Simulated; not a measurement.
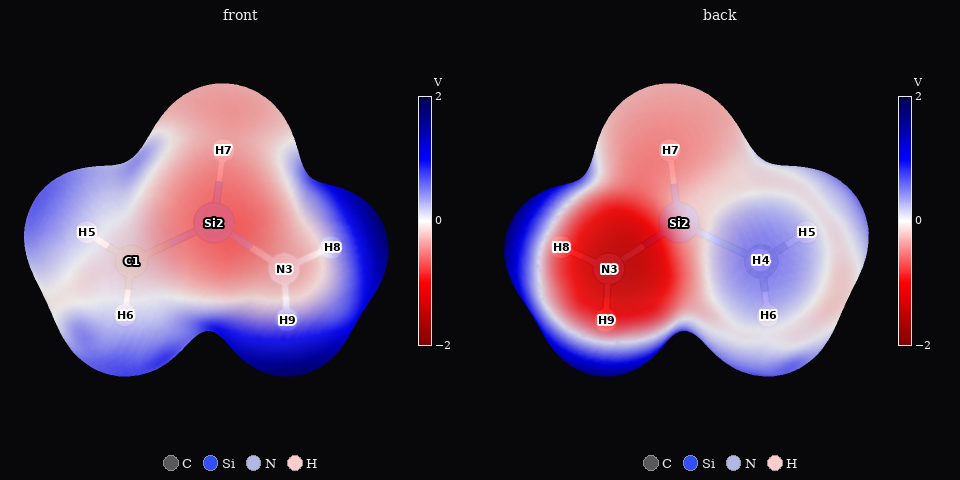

CH$_{6}$NSi (SMILES C[SiH]N) (doublet). The electrostatic potential painted on the density surface at 0.002 e/bohr³, seen from the front and from behind; red is negative and blue positive.

Method: UKS revPBE-D4/6-31G* in the program.

```yaml
atoms:
  - { symbol: C, position_ang: [-0.6870, 0.8250, -0.8540] }
  - { symbol: Si, position_ang: [0.8631, 0.2096, 0.0721] }
  - { symbol: N, position_ang: [0.3465, -1.0446, 1.2116] }
  - { symbol: H, position_ang: [-1.1974, -0.0214, -1.3479] }
  - { symbol: H, position_ang: [-0.4072, 1.5659, -1.6231] }
  - { symbol: H, position_ang: [-1.4022, 1.3088, -0.1661] }
  - { symbol: H, position_ang: [1.7869, -0.5128, -0.8863] }
  - { symbol: H, position_ang: [1.0883, -1.6147, 1.6261] }
  - { symbol: H, position_ang: [-0.3025, -0.7622, 1.9506] }
```

Describe the electrostatic potential map.

The most negative region (about −1.4 V) lies over N3, the most positive (about +1.7 V) over H8 and H9. N3 is a likely acceptor of a hydrogen bond.

Time and hardware: the revPBE-D4/6-31G* relaxation behind this (9 atoms in its input) took 16 s of wall time on one thread of Intel Xeon 6975P-C (Granite Rapids). The host was shared, so the time is rough. The program was a development build.
